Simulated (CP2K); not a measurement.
# C4H3N (SMILES C#CCC#N) at GFN2-xTB

Aim: the vertical electron affinity of C4H3N at GFN2-xTB, from 2 runs. 

Program for the calculation: CP2K 2026.2.

8 further runs of the same task are left out: 5 that didn't finish, 3 set aside as unsound or not needed.

## (1) The system as given

C4H3N has 8 atoms, charge 0, and is taken as a singlet. SMILES: `C#CCC#N`. Geometry: relaxed at PBE0-D4/def2-TZVP.

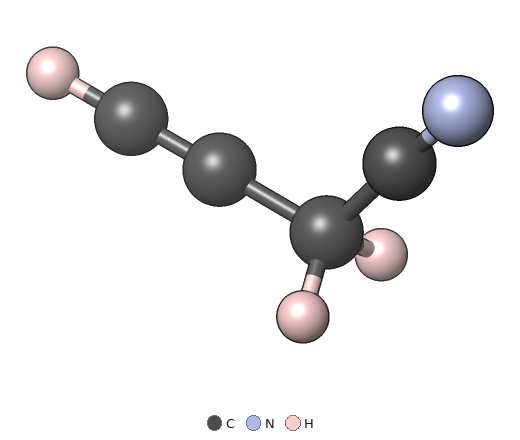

Viewed from a chosen angle; carbon dark grey, nitrogen light blue, hydrogen pink.

## (2) Energy and gradient at GFN2-xTB

molecule.pdb reads:

```
HETATM    1 C    MOL A   1      -0.663   1.869   0.134  1.00  0.00           C
HETATM    2 C    MOL A   1      -0.230   0.758   0.241  1.00  0.00           C
HETATM    3 C    MOL A   1       0.298  -0.590   0.385  1.00  0.00           C
HETATM    4 C    MOL A   1       0.347  -1.321  -0.878  1.00  0.00           C
HETATM    5 N    MOL A   1       0.393  -1.912  -1.862  1.00  0.00           N
HETATM    6 H    MOL A   1      -1.049   2.856   0.033  1.00  0.00           H
HETATM    7 H    MOL A   1      -0.314  -1.162   1.090  1.00  0.00           H
HETATM    8 H    MOL A   1       1.310  -0.556   0.802  1.00  0.00           H
END
```

job.inp reads:

```
&GLOBAL
   PROJECT job
   RUN_TYPE ENERGY_FORCE
   PRINT_LEVEL MEDIUM
&END GLOBAL

&FORCE_EVAL
   METHOD QS
   &DFT
      CHARGE 0
      MULTIPLICITY 1
      &QS
         METHOD XTB
         EPS_DEFAULT 1.0E-10
         &XTB
            GFN_TYPE TBLITE
            &TBLITE
               METHOD GFN2
            &END TBLITE
            CHECK_ATOMIC_CHARGES F
         &END XTB
      &END QS
      # no periodic images
      &POISSON
         PERIODIC NONE
         POISSON_SOLVER ANALYTIC
      &END POISSON
      # self-consistent field
      &SCF
         SCF_GUESS ATOMIC
         EPS_SCF 1.0E-06
         MAX_SCF 150
         ADDED_MOS 4
         &DIAGONALIZATION
            ALGORITHM STANDARD
         &END DIAGONALIZATION
         &MIXING
            METHOD DIRECT_P_MIXING
            ALPHA 0.4
         &END MIXING
         &SMEAR ON
            METHOD FERMI_DIRAC
            ELECTRONIC_TEMPERATURE [K] 300
         &END SMEAR
      &END SCF
      &PRINT
         &MOMENTS
            PERIODIC F
            REFERENCE COM
            MAX_MOMENT 1
         &END MOMENTS
         &MO ON
            ENERGIES T
            OCCUPATION_NUMBERS T
            NDIGITS 6
            &EACH
               QS_SCF 0
            &END EACH
            ADD_LAST NUMERIC
         &END MO
         &HIRSHFELD OFF
         &END HIRSHFELD
      &END PRINT
   &END DFT
   # atoms, cell and kinds
   &SUBSYS
      # box in angstrom
      &CELL
         ABC [angstrom] 10.4 12.8 11
         PERIODIC NONE
      &END CELL
      &TOPOLOGY
         COORD_FILE_NAME molecule.pdb
         COORD_FILE_FORMAT PDB
         CONN_FILE_FORMAT OFF
         &CENTER_COORDINATES
         &END CENTER_COORDINATES
      &END TOPOLOGY
   &END SUBSYS
   # extra output
   &PRINT
      &FORCES ON
      &END FORCES
   &END PRINT
&END FORCE_EVAL
```

The run is started by

```bash
$ OMP_NUM_THREADS=1 cp2k.psmp -i job.inp > job.out 2>&1
```

Output:

```text
CP2K| version string:                                       CP2K version 2026.2
 CP2K| Input file name                                                   job.inp

 GLOBAL| Basis set file name                                           BASIS_SET
 GLOBAL| Potential file name                                           POTENTIAL
 GLOBAL| Coordinate file name                                       molecule.pdb
 GLOBAL| Method name                                                        CP2K
 GLOBAL| Project name                                                        job
 GLOBAL| Run type                                                   ENERGY_FORCE
 GLOBAL| FFT library                                                       FFTW3
 GLOBAL| Diagonalization library                                       ScaLAPACK
 GLOBAL| Global print level                                               MEDIUM
 GLOBAL| Total number of message passing processes                             1
 GLOBAL| Number of threads for this process                                    1
 GLOBAL| CPU model name                                                  UNKNOWN

 CELL| Volume [angstrom^3]:                                          1464.320000
 CELL| Vector a [angstrom]:      10.400     0.000     0.000   |a| =    10.400000
 CELL| Vector b [angstrom]:       0.000    12.800     0.000   |b| =    12.800000
 CELL| Vector c [angstrom]:       0.000     0.000    11.000   |c| =    11.000000
 CELL| Angle (b,c), alpha [degree]:                                    90.000000
 CELL| Angle (a,c), beta  [degree]:                                    90.000000
 CELL| Angle (a,b), gamma [degree]:                                    90.000000
 CELL| Numerically orthorhombic:                                             YES
 CELL| Periodicity                                                          NONE

                  #####   #####        #     #   #     #       #
                 #     # #     #      #    ##### #     #   # #####  ####
                 #     # #           #       #   ###   #       #   #    #
                 #     #  #####     #        #   #  #  #   #   #   ######
                 #   # #       #   #         #   #   # #   #   #   #
                 #    #  #     #  #          #   #  #  # # #   #    #   #
                  #### #  #####  #           #   ###   ##  #   #     ###

                                   GFN2-xTB
                                 Version 0.0

 xTB| Parameter file                                             xTB1_parameters
 xTB| Basis expansion STO-NG                                                   6
 xTB| Basis expansion STO-NG for Hydrogen                                      4
 xTB| Repulsive pair potential accuracy                               0.1000E-09
 xTB| Repulsive enhancement factor                                      0.000000
 xTB| Halogen interaction potential                                            T
 xTB| Halogen interaction potential cutoff radius                         20.000
 xTB| Nonbonded interactions                                                   F
 xTB| vdW potential type:                                              DFTD3(BJ)
 xTB| D3 Dispersion: Parameter                                         dftd3.dat
 xTB| Huckel constants ks kp kd                        1.850     2.250     2.000
 xTB| Huckel constants ksp k2sh                                  2.080     2.850
 xTB| Mataga-Nishimoto exponent                                            2.000
 xTB| Repulsion potential exponent                                         1.500
 xTB| Coordination number scaling kcn(s) kcn(p) kc     0.006    -0.003    -0.005
 xTB| Electronegativity scaling                                           -0.007
 xTB| Halogen potential scaling kxr kx2                          1.300     0.440
 xTB| SCC mixer:                                                       AUTO
 xTB| tblite accuracy:                                                 1.000E+00
 xTB| tblite SCC mixer damping:                                            0.400
 xTB| tblite SCC mixer iterations:                                           250
 xTB| tblite SCC mixer memory:                                               250
 xTB| tblite SCC mixer solver:                                         GVD
 xTB| tblite SCC mixer omega0:                                         1.000E-02
 xTB| tblite SCC mixer min weight:                                     1.000E+00
 xTB| tblite SCC mixer max weight:                                     1.000E+05
 xTB| tblite SCC mixer weight factor:                                  1.000E-02

 ATOMIC KIND INFORMATION

  1. Atomic kind: C                                     Number of atoms:       4

     Orbital Basis Set                                                 C _STO-4G

       Number of orbital shell sets:                                           2
       Number of orbital shells:                                               2
       Number of primitive Cartesian functions:                                8
       Number of Cartesian basis functions:                                    4
       Number of spherical basis functions:                                    4
       Norm type:                                                              3

     AE Potential information for                                         Carbon
       Gaussian exponent of the core charge distribution:               3.373250
       Electronic configuration (s p d ...):                       2   2   0   0

  2. Atomic kind: N                                     Number of atoms:       1

     Orbital Basis Set                                                 N _STO-4G

       Number of orbital shell sets:                                           2
       Number of orbital shells:                                               2
       Number of primitive Cartesian functions:                                8
       Number of Cartesian basis functions:                                    4
       Number of spherical basis functions:                                    4
       Norm type:                                                              3

     AE Potential information for                                       Nitrogen
       Gaussian exponent of the core charge distribution:               3.555556
       Electronic configuration (s p d ...):                       2   3   0   0

  3. Atomic kind: H                                     Number of atoms:       3

     Orbital Basis Set                                                 H _STO-3G

       Number of orbital shell sets:                                           1
       Number of orbital shells:                                               1
       Number of primitive Cartesian functions:                                3
       Number of Cartesian basis functions:                                    1
       Number of spherical basis functions:                                    1
       Norm type:                                                              3

     AE Potential information for                                       Hydrogen
       Gaussian exponent of the core charge distribution:              12.500000
       Electronic configuration (s p d ...):                       1   0   0   0

 MOLECULE KIND INFORMATION

 All atoms are their own molecule, skipping detailed information

 TOTAL NUMBERS AND MAXIMUM NUMBERS

  Total number of            - Atomic kinds:                                   3
                             - Atoms:                                          8
                             - Shell sets:                                    13
                             - Shells:                                        13
                             - Primitive Cartesian functions:                 49
                             - Cartesian basis functions:                     23
                             - Spherical basis functions:                     23

  Maximum angular momentum of the orbital basis functions:                     1

 MODULE QUICKSTEP: ATOMIC COORDINATES IN ANGSTROM

   Atom Kind Element         X             Y             Z       Z(eff)     Mass
      1    1 C     6      4.406500      7.797000      6.020000   4.0000  12.0107
      2    1 C     6      4.839500      6.686000      6.127000   4.0000  12.0107
      3    1 C     6      5.367500      5.338000      6.271000   4.0000  12.0107
[... 4 lines of this table left out ...]
      8    3 H     1      6.379500      5.372000      6.688000   1.0000   1.0079

 SCF PARAMETERS         Density guess:                                    ATOMIC
                        --------------------------------------------------------
                        max_scf:                                             150
                        max_scf_history:                                       0
                        max_diis:                                              4
                        --------------------------------------------------------
                        eps_scf:                                        1.00E-06
                        eps_scf_history:                                0.00E+00
                        eps_diis:                                       1.00E-01
                        eps_eigval:                                     1.00E-05
                        --------------------------------------------------------
                        level_shift [a.u.]:                             0.000000
                        added MOs                                        11    0
                        --------------------------------------------------------
                        Mixing method:                           DIRECT_P_MIXING
                        --------------------------------------------------------
                        Smear method:                                FERMI_DIRAC
                        Electronic temperature [K]:                        300.0
                        Electronic temperature [a.u.]:                  9.50E-04
                        Accuracy threshold:                             1.00E-10
                        --------------------------------------------------------
                        No outer SCF

 PW_GRID| Information for grid number                                          1
 PW_GRID| Cutoff [a.u.]                                                      1.0
 PW_GRID| spherical cutoff:                                                   NO
 PW_GRID|   Bounds   1             -4       4                Points:           9
 PW_GRID|   Bounds   2             -6       5                Points:          12
 PW_GRID|   Bounds   3             -4       4                Points:           9
 PW_GRID| Volume element (a.u.^3)   10.17         Volume (a.u.^3)      9881.7213
 PW_GRID| Grid span                                                    FULLSPACE

 POISSON| Solver                                                        ANALYTIC
 POISSON| Periodicity                                                       NONE

 Extrapolation method: initial_guess

 Number of electrons:                                                         24
 Number of occupied orbitals:                                                 12
 Number of molecular orbitals:                                                23

 Number of orbital functions:                                                 23
 Number of independent orbital functions:                                     23

 SCF WAVEFUNCTION OPTIMIZATION

  Step     Update method      Time    Convergence         Total energy    Change
  ------------------------------------------------------------------------------
     1 TBLite/Diag 0.40E+00    0.0     1.18513224       -11.6079796157 -1.16E+01
     2 TBLite/Diag 0.40E+00    0.0     1.47012326       -11.8634062440 -2.55E-01
     3 TBLite/Diag 0.40E+00    0.0     0.55187166       -12.8509109144 -9.88E-01
     4 TBLite/Diag 0.40E+00    0.0     0.13801530       -12.8907613848 -3.99E-02
     5 TBLite/Diag 0.40E+00    0.0     0.01309972       -12.8921037630 -1.34E-03
     6 TBLite/Diag 0.40E+00    0.0     0.01093060       -12.8929186660 -8.15E-04
     7 TBLite/Diag 0.40E+00    0.0     0.01455548       -12.8931645954 -2.46E-04
     8 TBLite/Diag 0.40E+00    0.0     0.00231980       -12.8931723622 -7.77E-06
     9 TBLite/Diag 0.40E+00    0.0     0.00024333       -12.8931724895 -1.27E-07
    10 TBLite/Diag 0.40E+00    0.0     0.00044081       -12.8931724819  7.54E-09
    11 TBLite/Diag 0.40E+00    0.0     0.00016051       -12.8931725454 -6.35E-08
    12 TBLite/Diag 0.40E+00    0.0     0.00006635       -12.8931725510 -5.50E-09
    13 TBLite/Diag 0.40E+00    0.0     0.00000959       -12.8931725510 -1.25E-11
    14 TBLite/Diag 0.40E+00    0.0     0.00000562       -12.8931725510 -3.25E-11
    15 TBLite/Diag 0.40E+00    0.0     0.00000084       -12.8931725510 -1.04E-12

  *** SCF run converged in    15 steps ***

  Core Hamiltonian energy:                                    -13.23527546289501
  Repulsive potential energy:                                   0.30865181501084
  Electrostatic energy:                                         0.03723166916846
  Self-consistent dispersion energy:                           -0.00378186874985
  Non-self consistent dispersion energy:                        0.00000129646763
  Correction for halogen bonding:                               0.00000000000000
  Electronic entropic energy:                                  -0.00000000000000
  Fermi energy:                                                -0.25140261660664

  Total energy:                                               -12.89317255099793
  Total energy (extrapolated to T->0):                        -12.89317255099793

 MULLIKEN POPULATION ANALYSIS

  # Atom   Element   Kind        Atomic population                    Net charge
       1     C          1                 4.099309                     -0.099309
       2     C          1                 4.014705                     -0.014705
       3     C          1                 4.030148                     -0.030148
[... 4 lines of this table left out ...]
       8     H          3                 0.915876                      0.084124
 # Total charge                          24.000000                      0.000000

 TB_DIPOLE| Dipole type                                             non-periodic
 TB_DIPOLE| Ref. Point [Bohr]       9.65176962      10.70762667      10.38074078
 TB_DIPOLE| Moment [a.u.]           0.01107015       0.37989626       0.86189991
 TB_DIPOLE| Moment [Debye]          0.02813752       0.96559987       2.19073084
 TB_DIPOLE| Derivative [a.u.]       0.00000000       0.00000000       0.00000000

 MO| EIGENVALUES AND OCCUPATION NUMBERS
 MO|
 MO|  Index      Eigenvalue [a.u.]        Eigenvalue [eV]             Occupation
 MO|      1              -0.656671             -17.868938               2.000000
 MO|      2              -0.645472             -17.564195               2.000000
 MO|      3              -0.622217             -16.931392               2.000000
[... 19 lines of this table left out ...]
 MO|     23               1.400868              38.119549               0.000000
 MO| Sum:                                                              24.000000
 MO| E(Fermi):           -0.251403 a.u.         -6.841013 eV
 MO| Band gap:            0.203583 a.u.          5.539786 eV

 ENERGY| Total FORCE_EVAL ( QS ) energy [hartree]            -12.893172550997932

 FORCES| Atomic forces [hartree/bohr]
 FORCES|   Atom     x               y               z               |f|
 FORCES|      1 -2.73802374E-03  6.60657492E-03 -1.48337931E-03   7.30369908E-03
 FORCES|      2 -2.36533495E-04 -1.99462585E-04 -1.59114428E-03   1.62094835E-03
 FORCES|      3  1.15916348E-03 -4.66266397E-03 -4.10591959E-03   6.32002143E-03
[... 5 lines of this table left out ...]
 FORCES| Sum     1.29236899E-16 -1.90819582E-16 -4.11129464E-16
 FORCES| Total atomic force                                       4.71319133E-16

 MEMORY| Estimated peak process memory [MiB]                                 139

 -------------------------------------------------------------------------------
 ----                             MULTIGRID INFO                            ----
 -------------------------------------------------------------------------------
 total grid count     :           380              cutoff [a.u.]            1.00

 -------------------------------------------------------------------------------
 -                                                                             -
 -                                T I M I N G                                  -
 -                                                                             -
 -------------------------------------------------------------------------------
 SUBROUTINE                       CALLS  ASD         SELF TIME        TOTAL TIME
                                MAXIMUM       AVERAGE  MAXIMUM  AVERAGE  MAXIMUM
 CP2K                                 1  1.0    0.003    0.003    0.036    0.036
 qs_forces                            1  2.0    0.000    0.000    0.029    0.029
 qs_energies                          1  3.0    0.000    0.000    0.027    0.027
 scf_env_do_scf                       1  4.0    0.000    0.000    0.023    0.023
 scf_env_do_scf_inner_loop           15  5.0    0.002    0.002    0.023    0.023
 qs_scf_new_mos                      15  6.0    0.000    0.000    0.015    0.015
 cp_dbcsr_plus_fm_fm_t               17  7.9    0.000    0.000    0.010    0.010
 calculate_dm_sparse                 16  7.0    0.000    0.000    0.009    0.009
 dbcsr_multiply_generic              17  8.9    0.000    0.000    0.007    0.007
 rebuild_ks_matrix                   16  6.8    0.000    0.000    0.004    0.004
 build_tblite_ks_matrix              16  7.8    0.004    0.004    0.004    0.004
 make_m2s                            34  9.9    0.000    0.000    0.004    0.004
 qs_ks_update_qs_env                 15  6.0    0.000    0.000    0.004    0.004
 copy_dbcsr_to_fm                    31  7.4    0.000    0.000    0.003    0.003
 dbcsr_complete_redistribute         65  9.2    0.002    0.002    0.003    0.003
 -------------------------------------------------------------------------------

 -------------------------------------------------------------------------------
```

Wall time 0.26 s (1 thread of Arm Neoverse V1, shared host).

(Continued in part 2 of 2.)
